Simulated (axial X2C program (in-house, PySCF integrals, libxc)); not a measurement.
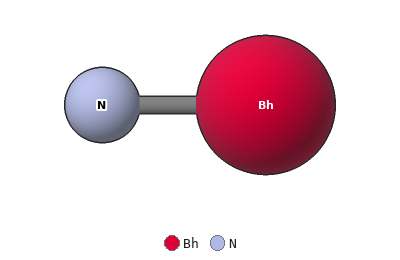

The molecule at the reference distance of 1.720 Å.

**Relativistic diatomic calculation for BhN⁻**

BhN⁻, single determinant with Ω = 1/2. The distance is the PBE0 minimum at charge −1. Computed at this level: expectation values, HF and Kohn-Sham, two-component X2C with atomic mean-field Coulomb and Gaunt terms, Bh dyall-acv3z, N dyall-av3z (cores contracted) (axial X2C program (in-house, PySCF integrals, libxc)).

**The input**
```
{"zs": [107, 7], "q": -1, "bas": ["dyall-acv3z", "dyall-av3z"], "r0": 1.88, "levels": ["PBE0", "HF", "TPSSh", "LDA", "PBE"], "nst": 3}
```

The line is the task of a batch: nuclear charges, charge, bases, the levels to run, a first guess of the distance and further settings. This report covers the levels named above. The log is that of the reference distance, started from orbitals converged before.

Hardware: 1 thread of Arm Neoverse V2, 24 GiB of memory available, shared host.

Launched within a batch (the task file carries these settings):
```bash
python <driver script> task.json out
```

**Log**
```
two-component X2C + atomic mean field  PBE0
basis functions 287  fitting functions 1283  grid points 5078
iter        total energy     max residual
   1     -41766.132264866     8.23e-06
   2     -41766.132264870     1.21e-05
   3     -41766.132264871     1.37e-05
   4     -41766.132264873     6.31e-06
converged
one-electron -56726.25805178  Coulomb 15445.06104454  exact exchange -162.29684018  xc functional -500.32273777  nuclear repulsion 230.43821569  atomic mean-field constant -52.75389536
```

**Expectation values by level of theory**

| quantity | PBE0 | HF | TPSSh | LDA | PBE |
| --- | --- | --- | --- | --- | --- |
| effective field for an electron dipole moment (GV/cm) | −35.1 | −18.0 | −32.5 | −44.2 | −28.3 |
| field gradient at the first nucleus (a.u.) | −3.80 | −2.61 | −3.98 | −4.61 | −4.35 |
| field gradient at the second nucleus (a.u.) | −0.600 | −0.880 | −0.570 | −0.536 | −0.528 |
| A∥/gI, first nucleus (MHz) | −8770 | 1750 | −9380 | −9550 | −8650 |
| A∥/gI, second nucleus (MHz) | −60.6 | −164 | −56.3 | −59.7 | −56.7 |

Each column comes from one determinant with 3 or more unpaired spinors, which can mix states, in a basis with contracted cores. The levels disagree widely: the effective field runs from −44.2 to −18.0 GV/cm, A∥/gI at the first nucleus runs from −9550 to 1750 MHz and A∥/gI at the second nucleus runs from −164 to −56.3 MHz. They may not all have settled in the same state, and these values aren't reliable properties of the molecule.

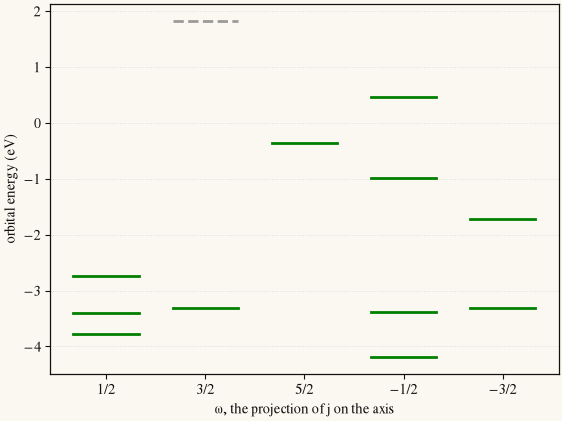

Orbital energies (PBE0) near the frontier at 1.72 Å, filled (solid) and empty (dashed). The highest filled spinor (−1/2; 52 % Bh p, 25 % Bh d) lies at 0.46 eV, the lowest empty one (3/2; 99 % Bh p) at 1.83 eV. A filled level above zero is held only by the finite basis .

**Key numbers**

- outcome: converged; the levels of theory disagree widely; a filled level lies above zero
- wall time: 9.2 s
- peak memory: 0.58 GiB

**Notes**

The highest filled level (PBE0, up to 0.46 eV) lies above zero. That is common for anions, where the functional's self-interaction leaves the outer electrons unbound; only the finite basis holds them, so such levels depend on it.
